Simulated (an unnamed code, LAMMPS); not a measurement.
The Lowdin charge (valence less population) computed for free surface of aqueous N(CH3)4+ and OH-, 6.6 mol of salt per kg of water at 400 K.

Computed with the unnamed code: Kohn-Sham DFT, PBE+D3(BJ), PAW (set soft_2), plane waves. Settings: cutoff 420 eV, 1×1×1 k-mesh, fixed occupations, threads 8, repeats 1×1×1. One k-point samples the zone, so gaps and level spacings can miss the band edges. The program's warnings: xc potential rough in thin density. Among the changes of functional, dispersion, potentials or spin set against this reference that can be judged, functional r2SCAN+D3(BJ) (500 eV) moves the forces most, by 222 meV/Å r.m.s. (28 %). Left aside here: hamiltonian.xc = "pbesol" (116 meV/Å). Beside vacuum, support functions can miss their usual error bounds without a warning.

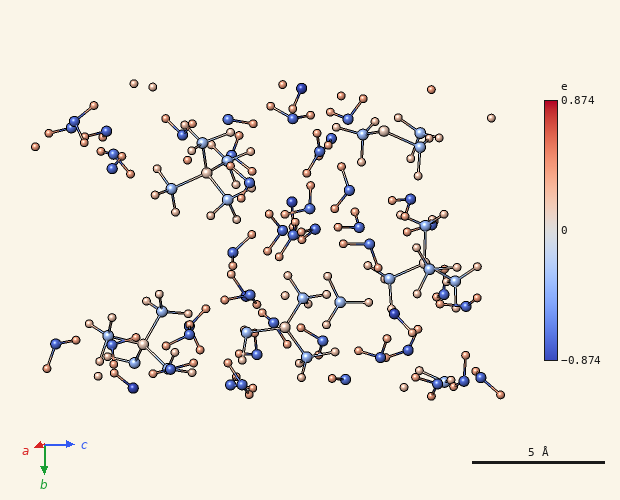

Atoms coloured by Lowdin charge (valence less population). Bonds to atoms that aren't drawn are left out. Some periodic images of atoms are drawn too.

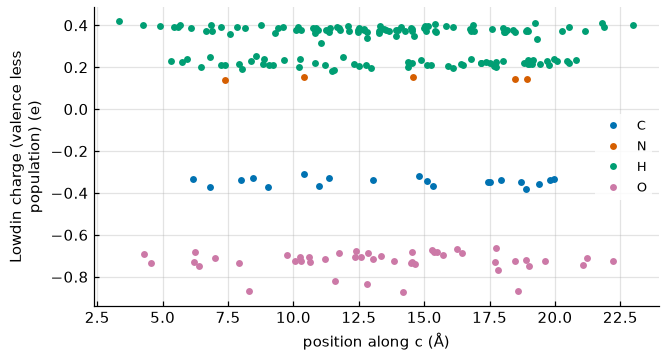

Lowdin charge (valence less population) along the cell.

**Question.** Read off the main features.

Electrons move towards the most electronegative element, O, which turns negative. Of the Lowdin charge (valence less population) by atom, the largest in size is -0.874 e, on O218; means by element: C -0.346, N 0.146, H 0.316, O -0.726.

These charges lack the spilled electrons, 0.03 e an atom on average. Lowdin charge (valence less population) by element, in e:

```csv
element,atoms,mean,spread (r.m.s.),least,largest
C,20,-0.346,0.018,-0.379,-0.308
N,5,0.146,0.006,0.138,0.154
H,149,0.316,0.081,0.182,0.420
O,47,-0.726,0.050,-0.874,-0.663
```

The atoms farthest from the mean of their element:

```csv
atom,"x, y, z (Å)",Lowdin charge (valence less population) (e)
O218,"5.65, 0.04, 14.17",-0.874
O212,"9.10, 11.33, 8.28",-0.869
O216,"10.14, 8.31, 18.59",-0.867
H77,"5.92, 1.73, 11.47",0.182
H84,"5.06, 5.12, 11.55",0.185
H29,"2.32, 8.18, 8.05",0.191
H60,"11.52, 10.07, 12.96",0.194
H65,"10.86, 7.56, 16.10",0.198
```

[Logs are printed without paths, hosts, clocks, repeated set-up lines and the standing remarks that a program may print on its own settings, such as how far it seeks lower states.]

Wall times in the study that this comes from, which may hold more runs than are used here (H149C20N5O47, 221 atoms), on shared hosts:

| program | run | level | k-mesh | cutoff | hardware | wall time |
| --- | --- | --- | --- | --- | --- | --- |
| unnamed code | SCF and DOS | PBE+D3(BJ) | 1×1×1 | 420 eV | 8 threads of Intel Xeon Platinum 8488C (Sapphire Rapids) | 30 s |
| unnamed code | SCF and DOS | PBE+D3(BJ), medium-accuracy support functions | 1×1×1 | 464 eV | 8 threads of Intel Xeon Platinum 8488C (Sapphire Rapids) | 2.1 min |
| unnamed code | SCF and DOS | PBE | 1×1×1 | 420 eV | 8 threads of Intel Xeon Platinum 8488C (Sapphire Rapids) | 25 s |
| unnamed code | SCF and DOS (altered settings) | PBE+D3(BJ) | 1×1×1 | 300 eV | 8 threads of Intel Xeon Platinum 8488C (Sapphire Rapids) | 16 s |
| unnamed code | SCF and DOS | r2SCAN+D3(BJ) | 1×1×1 | 500 eV | 8 threads of Intel Xeon Platinum 8488C (Sapphire Rapids) | 56 s |
| unnamed code | SCF and DOS | PBEsol+D3(BJ) | 1×1×1 | 420 eV | 8 threads of Intel Xeon Platinum 8488C (Sapphire Rapids) | 28 s |

[Hosts, paths, dates, database ids (printed as entryN), source tags and the programs' standing remarks are cut or masked in the printed files.]
